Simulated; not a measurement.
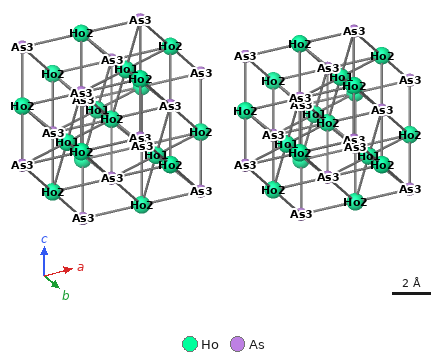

Two geometries of a crystal of Ho$_{2}$As (a generated structure, set up in F-43m) (coarse preliminary run), drawn at one scale. One is the start of a relaxation, the other its converged end. The picture is a ball-and-stick view of the conventional cell (4 times the calculation's cell), seen from a free direction. Lengths and directions refer to the drawn axes.

Level of theory: DFT PBE, scalar-relativistic, plane waves, PAW; 4f electrons in the core of a trivalent norm-conserving potential. Set-up: plane-wave cutoff 690 eV; k-point mesh 6 × 6 × 6; occupations gaussian; smearing width 0.1 eV; no spin polarisation; cell and atoms relaxed; force threshold 0.04 eV/Å; at most 70 steps.

Which of the two is the end point?

The left one is the relaxed one. The energy falls by 0.670 eV per cell of the calculation in 4 accepted moves (5 points after the start). All forces vanish by symmetry, so only the cell relaxes. The pressure goes from 14.06 to 0.24 GPa. The SCF was repeated once at an unchanged geometry on a basis and grid sized afresh for the cell, which shifted the energy by 11.2 meV per cell of the calculation at most. No atom moves by more than 0.005 Å relative to the cell. The drawn cell changes as follows: a = b = c 6.474 → 7.024 Å (+8.5 %); the volume changes by +27.7 %. Among the contacts that change: Ho2–As3 3.237 → 3.512 Å, Ho1–Ho2 2.803 → 3.041 Å, Ho1–As3 2.803 → 3.041 Å. The space group stays F-43m (No. 216). Cost: 40 s on 1 thread of Arm Neoverse V1, on a shared host, peak memory 0.36 GiB.
